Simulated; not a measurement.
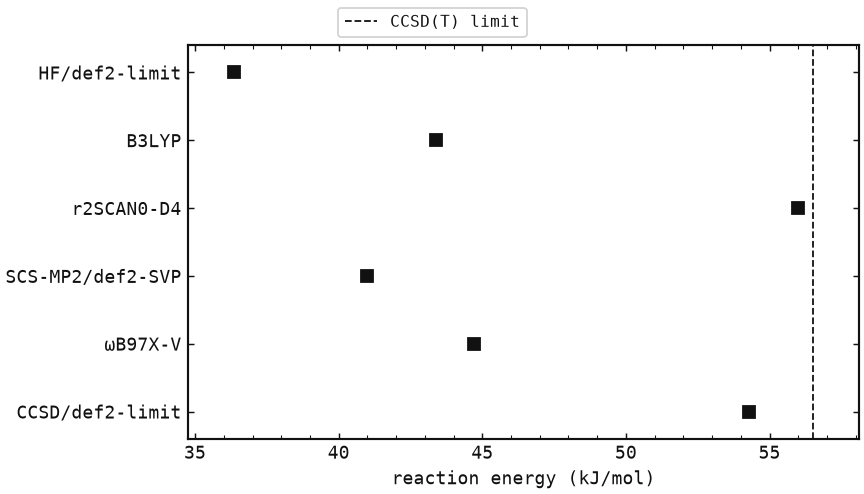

Electronic reaction energy of CH₅AsS (CS[AsH2]) + H₂O (O) → AsH₃O (O[AsH2]) + CH₄S (CS) (SMILES in brackets) at several levels (functionals in def2-TZVPP unless a basis is named), isolated molecules at PBE0-D4 triple-zeta geometries, minima by their frequencies, no zero-point or thermal terms. The line is frozen-core CCSD(T) at the basis limit (MP2 extrapolated from triple and quadruple zeta, plus CCSD(T) less MP2 in a smaller set). No dispersion term is added to B3LYP. The distance of SCS-MP2/def2-SVP to the limit includes basis error. The limit lies 7.0 kJ/mol from CCSD(T)/def2-TZVPP, so the line itself is uncertain by a part of that.

**Which level comes closest to the line (CCSD(T) limit), and which misses most?**

Closest r2SCAN0-D4 (56.0 kJ/mol), against 56.5 kJ/mol; farthest HF/def2-limit (36.4 kJ/mol).

**Give the values.**

```csv
level,kJ/mol,less CCSD(T) limit
HF/def2-limit,36.4,−20.2
B3LYP,43.4,−13.1
r2SCAN0-D4,56.0,−0.5
SCS-MP2/def2-SVP,41.0,−15.5
ωB97X-V,44.7,−11.8
CCSD/def2-limit,54.3,−2.2
CCSD(T) limit,56.5,0.0
```

Known limits of this run: no scalar relativity up to krypton; outer-core shells are correlated without core-valence functions, which makes the correlated values less sure.
